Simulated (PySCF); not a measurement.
**CH3N (methanimine) at CCSD(T)/cc-pVTZ**

Aim: the energy change on altering one bond length of CH3N (methanimine) at CCSD(T)/cc-pVTZ, from 2 runs. 

The results are computed with PySCF 2.14.0.

2 further runs of the same task are left out: 2 set aside as unsound or not needed.

### Step 1. The structure to begin with

CH3N has 5 atoms, charge 0, and is taken as a singlet. As SMILES, `C=N`. The coordinates come from a PBE0-D4/def2-TZVP relaxation.

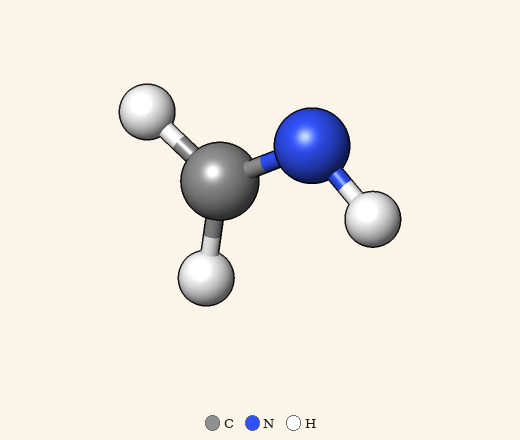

Viewed from a chosen angle; carbon grey, nitrogen blue, hydrogen white.

### Step 2. The energy at CCSD(T)/cc-pVTZ

Input file input.py:

```python
from pyscf import gto, scf, cc

mol = gto.M(
    atom=[
    ('C', (-0.037200, -0.386500, 0.038000)),
    ('N', (0.623200, 0.654300, -0.225900)),
    ('H', (-1.090200, -0.400600, 0.342700)),
    ('H', (0.457500, -1.356900, -0.036200)),
    ('H', (0.046700, 1.489800, -0.118600)),
],
    max_memory=1860,
    verbose=4,
    spin=0,
    basis='cc-pvtz',
)

hf = scf.RHF(mol)
hf.conv_tol = 1e-10
hf.kernel()
if not hf.converged:
    hf = hf.newton().run(hf.mo_coeff, hf.mo_occ)

mycc = cc.CCSD(hf, frozen=2)
mycc.kernel()
e_t = mycc.ccsd_t()
energy = mycc.e_tot + e_t
print('E = %.10f Eh' % energy)
```

Started as:

```bash
$ OMP_NUM_THREADS=1 python input.py
```

What it wrote:

```text
PySCF version 2.14.0

[INPUT] num. atoms = 5
[INPUT] num. electrons = 16
[INPUT] charge = 0
[INPUT] spin (= nelec alpha-beta = 2S) = 0
[INPUT] symmetry False subgroup None
[INPUT] Mole.unit = angstrom
[INPUT] Symbol           X                Y                Z      unit          X                Y                Z       unit  Magmom
[INPUT]  1 C     -0.037200000000  -0.386500000000   0.038000000000 AA   -0.070297811834  -0.730379147144   0.071809592733 Bohr   0.0
[INPUT]  2 N      0.623200000000   0.654300000000  -0.225900000000 AA    1.177677320829   1.236447803303  -0.426889131539 Bohr   0.0
[INPUT]  3 H     -1.090200000000  -0.400600000000   0.342700000000 AA   -2.060179421001  -0.757024285501   0.647609142888 Bohr   0.0
[INPUT]  4 H      0.457500000000  -1.356900000000  -0.036200000000 AA    0.864549701989  -2.564169378422  -0.068408085709 Bohr   0.0
[INPUT]  5 H      0.046700000000   1.489800000000  -0.118600000000 AA    0.088250210017   2.815313980377  -0.224121518373 Bohr   0.0

nuclear repulsion = 33.0519172009663
number of shells = 36
number of NR pGTOs = 132
number of NR cGTOs = 102
basis = cc-pvtz
ecp = {}

******** <class 'pyscf.scf.hf.RHF'> ********
method = RHF
initial guess = minao
damping factor = 0
level_shift factor = 0
DIIS = <class 'pyscf.scf.diis.CDIIS'>
diis_start_cycle = 1
diis_space = 8
diis_damp = 0
SCF conv_tol = 1e-10
SCF conv_tol_grad = None
SCF max_cycles = 50
direct_scf = True
direct_scf_tol = 1e-13
Set gradient conv threshold to 1e-05
Initial guess from minao.
init E= -94.1594606585852
  HOMO = -0.285981912751302  LUMO = 0.0233595230431334  gap/eV = 8.41761
cycle= 1 E= -94.0308993110408  delta_E= 0.129  |g|= 0.351  |ddm|= 1.37
  HOMO = -0.39991191465535  LUMO = 0.121813805879115  gap/eV = 14.19688
cycle= 2 E= -94.0586089504726  delta_E= -0.0277  |g|= 0.205  |ddm|= 0.272
  HOMO = -0.430055736881338  LUMO = 0.1371115719077  gap/eV = 15.43341
cycle= 3 E= -94.0669803971314  delta_E= -0.00837  |g|= 0.0431  |ddm|= 0.117
  HOMO = -0.423412885519122  LUMO = 0.146606790561823  gap/eV = 15.51103
cycle= 4 E= -94.0677085564953  delta_E= -0.000728  |g|= 0.0138  |ddm|= 0.0407
  HOMO = -0.427612307787978  LUMO = 0.144872663816841  gap/eV = 15.57811
cycle= 5 E= -94.0677959960463  delta_E= -8.74e-05  |g|= 0.00509  |ddm|= 0.0169
  HOMO = -0.427778707308169  LUMO = 0.145653585449003  gap/eV = 15.60389
cycle= 6 E= -94.0678154482482  delta_E= -1.95e-05  |g|= 0.00226  |ddm|= 0.00795
  HOMO = -0.428449495271083  LUMO = 0.145555871156198  gap/eV = 15.61948
cycle= 7 E= -94.0678189430672  delta_E= -3.49e-06  |g|= 0.000502  |ddm|= 0.0038
  HOMO = -0.428519290106935  LUMO = 0.145599347794476  gap/eV = 15.62256
cycle= 8 E= -94.0678190991206  delta_E= -1.56e-07  |g|= 7.29e-05  |ddm|= 0.00077
  HOMO = -0.428516215447363  LUMO = 0.145598082094248  gap/eV = 15.62245
cycle= 9 E= -94.0678191031648  delta_E= -4.04e-09  |g|= 1.42e-05  |ddm|= 0.000207
  HOMO = -0.428516926064521  LUMO = 0.145598332031302  gap/eV = 15.62247
cycle= 10 E= -94.0678191032933  delta_E= -1.28e-10  |g|= 1.98e-06  |ddm|= 4.02e-05
  HOMO = -0.428516935768346  LUMO = 0.14559829839248  gap/eV = 15.62247
cycle= 11 E= -94.0678191032977  delta_E= -4.35e-12  |g|= 3.77e-07  |ddm|= 5.85e-06
  HOMO = -0.428516938268695  LUMO = 0.145598313654648  gap/eV = 15.62247
Extra cycle  E= -94.0678191032968  delta_E= 8.81e-13  |g|= 1.5e-07  |ddm|= 7.97e-07
converged SCF energy = -94.0678191032968

******** <class 'pyscf.cc.ccsd.CCSD'> ********
CC2 = 0
CCSD nocc = 6, nmo = 100
frozen orbitals 2
max_cycle = 50
direct = 0
conv_tol = 1e-07
conv_tol_normt = 1e-05
diis_space = 6
diis_start_cycle = 0
diis_start_energy_diff = 1e+09
Init t2, MP2 energy = -94.4384680252342  E_corr(MP2) -0.370648921937426
Init E_corr(CCSD) = -0.370648921937437
cycle = 1  E_corr(CCSD) = -0.375645956385045  dE = -0.00499703445  norm(t1,t2) = 0.0450396
cycle = 2  E_corr(CCSD) = -0.385826876102881  dE = -0.0101809197  norm(t1,t2) = 0.0175346
cycle = 3  E_corr(CCSD) = -0.386807434226905  dE = -0.000980558124  norm(t1,t2) = 0.0074753
cycle = 4  E_corr(CCSD) = -0.388148975068309  dE = -0.00134154084  norm(t1,t2) = 0.00327144
cycle = 5  E_corr(CCSD) = -0.38815552983227  dE = -6.55476396e-06  norm(t1,t2) = 0.000732996
cycle = 6  E_corr(CCSD) = -0.388071300418886  dE = 8.42294134e-05  norm(t1,t2) = 0.000221026
cycle = 7  E_corr(CCSD) = -0.388075089212705  dE = -3.78879382e-06  norm(t1,t2) = 6.26782e-05
cycle = 8  E_corr(CCSD) = -0.388078455500401  dE = -3.3662877e-06  norm(t1,t2) = 2.13792e-05
cycle = 9  E_corr(CCSD) = -0.388077347956838  dE = 1.10754356e-06  norm(t1,t2) = 8.40803e-06
cycle = 10  E_corr(CCSD) = -0.388077340060417  dE = 7.89642096e-09  norm(t1,t2) = 2.96394e-06
CCSD converged
E(CCSD) = -94.45589644335719  E_corr = -0.3880773400604167
CCSD(T) correction = -0.0165182099291032
E = -94.4724146533 Eh
```

Wall time 16 s (1 thread of Intel Xeon Platinum 8488C (Sapphire Rapids), shared host); peak memory 0.65 GiB.

### Step 3. The distorted shape at the same level

Input file start.xyz:

```xyz
5

C     -0.235299    -0.698706     0.117161
N      0.623200     0.654300    -0.225900
H     -1.288299    -0.712806     0.421861
H      0.259401    -1.669106     0.042961
H      0.046700     1.489800    -0.118600
```

Input file job.py:

```python
from pyscf import gto, cc

mol = gto.Mole()
mol.atom = 'start.xyz'
mol.spin = 0
mol.max_memory = 1860
mol.verbose = 4
mol.basis = 'cc-pvtz'
mol.build()

myscf = mol.RHF()
myscf.conv_tol = 1e-10
myscf.kernel()
if not myscf.converged:
    myscf = myscf.newton().run(myscf.mo_coeff, myscf.mo_occ)

mycc = cc.CCSD(myscf, frozen=2)
mycc.kernel()
e_t = mycc.ccsd_t()
energy = mycc.e_tot + e_t
print('Final energy', energy)
```

Started as:

```bash
$ OMP_NUM_THREADS=1 python job.py
```

What it wrote:

```text
PySCF version 2.14.0

[INPUT] num. atoms = 5
[INPUT] num. electrons = 16
[INPUT] charge = 0
[INPUT] spin (= nelec alpha-beta = 2S) = 0
[INPUT] symmetry False subgroup None
[INPUT] Mole.unit = angstrom
[INPUT] Symbol           X                Y                Z      unit          X                Y                Z       unit  Magmom
[INPUT]  1 C     -0.235299000000  -0.698706000000   0.117161000000 AA   -0.444650667384  -1.320362981590   0.221402202480 Bohr   0.0
[INPUT]  2 N      0.623200000000   0.654300000000  -0.225900000000 AA    1.177677320829   1.236447803303  -0.426889131539 Bohr   0.0
[INPUT]  3 H     -1.288299000000  -0.712806000000   0.421861000000 AA   -2.434532276551  -1.347008119947   0.797201752635 Bohr   0.0
[INPUT]  4 H      0.259401000000  -1.669106000000   0.042961000000 AA    0.490196846438  -3.154153212868   0.081184524037 Bohr   0.0
[INPUT]  5 H      0.046700000000   1.489800000000  -0.118600000000 AA    0.088250210017   2.815313980377  -0.224121518373 Bohr   0.0

nuclear repulsion = 28.1642360188602
number of shells = 36
number of NR pGTOs = 132
number of NR cGTOs = 102
basis = cc-pvtz
ecp = {}

******** <class 'pyscf.scf.hf.RHF'> ********
method = RHF
initial guess = minao
damping factor = 0
level_shift factor = 0
DIIS = <class 'pyscf.scf.diis.CDIIS'>
diis_start_cycle = 1
diis_space = 8
diis_damp = 0
SCF conv_tol = 1e-10
SCF conv_tol_grad = None
SCF max_cycles = 50
direct_scf = True
direct_scf_tol = 1e-13
Set gradient conv threshold to 1e-05
[... 1 set-up line as earlier in the session ...]
init E= -93.505577506838
  HOMO = -0.267129882735286  LUMO = -0.0442099466550552  gap/eV = 6.06596
cycle= 1 E= -93.8737940291629  delta_E= -0.368  |g|= 0.469  |ddm|= 1.33
  HOMO = -0.367484368455583  LUMO = 0.0120885795732288  gap/eV = 10.32871
cycle= 2 E= -93.8872640918617  delta_E= -0.0135  |g|= 0.496  |ddm|= 0.481
  HOMO = -0.379307055318245  LUMO = 0.0368770913962564  gap/eV = 11.32495
cycle= 3 E= -93.9444504781835  delta_E= -0.0572  |g|= 0.0563  |ddm|= 0.263
  HOMO = -0.362197322438371  LUMO = 0.0604096539558867  gap/eV = 11.49972
cycle= 4 E= -93.9457344447763  delta_E= -0.00128  |g|= 0.0203  |ddm|= 0.0506
  HOMO = -0.366124792756379  LUMO = 0.0581899922957145  gap/eV = 11.54619
cycle= 5 E= -93.9459420973265  delta_E= -0.000208  |g|= 0.00679  |ddm|= 0.0255
  HOMO = -0.364486293369872  LUMO = 0.0589843783613322  gap/eV = 11.52322
cycle= 6 E= -93.9459933215462  delta_E= -5.12e-05  |g|= 0.00477  |ddm|= 0.0114
  HOMO = -0.364410911169902  LUMO = 0.0589554926499769  gap/eV = 11.52039
cycle= 7 E= -93.9460260794208  delta_E= -3.28e-05  |g|= 0.00266  |ddm|= 0.0109
  HOMO = -0.364338123859008  LUMO = 0.0591620776939816  gap/eV = 11.52403
cycle= 8 E= -93.9460390885987  delta_E= -1.3e-05  |g|= 0.000682  |ddm|= 0.0092
  HOMO = -0.36429368626769  LUMO = 0.0591284063277921  gap/eV = 11.52190
cycle= 9 E= -93.9460399597884  delta_E= -8.71e-07  |g|= 0.00016  |ddm|= 0.00241
  HOMO = -0.364307441685115  LUMO = 0.0591320184534307  gap/eV = 11.52237
cycle= 10 E= -93.946039985971  delta_E= -2.62e-08  |g|= 2.74e-05  |ddm|= 0.000405
  HOMO = -0.364305801858457  LUMO = 0.0591332435760332  gap/eV = 11.52236
cycle= 11 E= -93.9460399865611  delta_E= -5.9e-10  |g|= 5.81e-06  |ddm|= 5.97e-05
  HOMO = -0.364305307841624  LUMO = 0.059133434424373  gap/eV = 11.52236
cycle= 12 E= -93.9460399865848  delta_E= -2.38e-11  |g|= 1.51e-06  |ddm|= 1.28e-05
  HOMO = -0.364305288331662  LUMO = 0.059133534956743  gap/eV = 11.52236
Extra cycle  E= -93.9460399865852  delta_E= -4.12e-13  |g|= 8.73e-07  |ddm|= 1.77e-06
converged SCF energy = -93.9460399865852

******** <class 'pyscf.cc.ccsd.CCSD'> ********
CC2 = 0
CCSD nocc = 6, nmo = 100
frozen orbitals 2
max_cycle = 50
direct = 0
conv_tol = 1e-07
conv_tol_normt = 1e-05
diis_space = 6
diis_start_cycle = 0
diis_start_energy_diff = 1e+09
Init t2, MP2 energy = -94.3550830191724  E_corr(MP2) -0.409043032587187
Init E_corr(CCSD) = -0.409043032587532
cycle = 1  E_corr(CCSD) = -0.393875533095451  dE = 0.0151674995  norm(t1,t2) = 0.0812022
cycle = 2  E_corr(CCSD) = -0.416885957580409  dE = -0.0230104245  norm(t1,t2) = 0.0433331
cycle = 3  E_corr(CCSD) = -0.414298901495116  dE = 0.00258705609  norm(t1,t2) = 0.0221518
cycle = 4  E_corr(CCSD) = -0.418080178198681  dE = -0.0037812767  norm(t1,t2) = 0.0126573
cycle = 5  E_corr(CCSD) = -0.419167460247602  dE = -0.00108728205  norm(t1,t2) = 0.00414039
cycle = 6  E_corr(CCSD) = -0.418724681091778  dE = 0.000442779156  norm(t1,t2) = 0.001206
cycle = 7  E_corr(CCSD) = -0.418742649253183  dE = -1.79681614e-05  norm(t1,t2) = 0.000372319
cycle = 8  E_corr(CCSD) = -0.418748200789018  dE = -5.55153584e-06  norm(t1,t2) = 0.000131543
cycle = 9  E_corr(CCSD) = -0.418742847213125  dE = 5.35357589e-06  norm(t1,t2) = 6.11233e-05
cycle = 10  E_corr(CCSD) = -0.418738142734816  dE = 4.70447831e-06  norm(t1,t2) = 1.9825e-05
cycle = 11  E_corr(CCSD) = -0.418740553597338  dE = -2.41086252e-06  norm(t1,t2) = 6.49393e-06
cycle = 12  E_corr(CCSD) = -0.418740146440517  dE = 4.07156821e-07  norm(t1,t2) = 2.80063e-06
cycle = 13  E_corr(CCSD) = -0.418740359786282  dE = -2.13345765e-07  norm(t1,t2) = 8.5301e-07
cycle = 14  E_corr(CCSD) = -0.418740371096615  dE = -1.13103328e-08  norm(t1,t2) = 3.64986e-07
CCSD converged
E(CCSD) = -94.36478035768185  E_corr = -0.4187403710966145
CCSD(T) correction = -0.0259012107256482
Final energy -94.3906815684075
```

Wall time 17 s (1 thread of Intel Xeon Platinum 8488C (Sapphire Rapids), shared host); peak memory 0.66 GiB.

### Step 4. Summary of results

At CCSD(T)/cc-pVTZ, 2 core orbitals frozen:

| quantity | value |
| --- | --- |
| first shape: total energy | -94.47241 Eh |
| first shape: dipole moment (Hartree–Fock density) | 2.17 D |
| first shape: HOMO energy (Hartree–Fock orbitals) | -11.66 eV |
| first shape: LUMO energy (Hartree–Fock orbitals) | 3.96 eV |
| first shape: HOMO–LUMO gap (Hartree–Fock orbitals) | 15.62 eV |
| first shape: correlation energy (2 core orbitals frozen) | -404.6 mEh |
| first shape: (T) correction | -16.52 mEh |
| first shape: T1 diagnostic | 0.012 |
| distorted shape: total energy | -94.39068 Eh |
| distorted shape: dipole moment (Hartree–Fock density) | 2.78 D |
| distorted shape: HOMO energy (Hartree–Fock orbitals) | -9.91 eV |
| distorted shape: LUMO energy (Hartree–Fock orbitals) | 1.61 eV |
| distorted shape: HOMO–LUMO gap (Hartree–Fock orbitals) | 11.52 eV |
| distorted shape: correlation energy (2 core orbitals frozen) | -444.6 mEh |
| distorted shape: (T) correction | -25.90 mEh |
| distorted shape: T1 diagnostic | 0.027 |
| energy change with the C1–N2 bond stretched from 1.261 to 1.639 Å | 2.224 eV |

**Reading.** With the C1–N2 bond stretched from 1.261 to 1.639 Å the energy rises by 2.22 eV (215 kJ/mol). The first shape isn't relaxed at this level, so the change isn't measured from a minimum. The triples (first shape) make up 4.1 % of the correlation energy. The T1 diagnostic (distorted shape) of 0.027 is above the customary mark for such species, so a single reference may not serve. The triples (distorted shape) make up 5.8 % of the correlation energy.
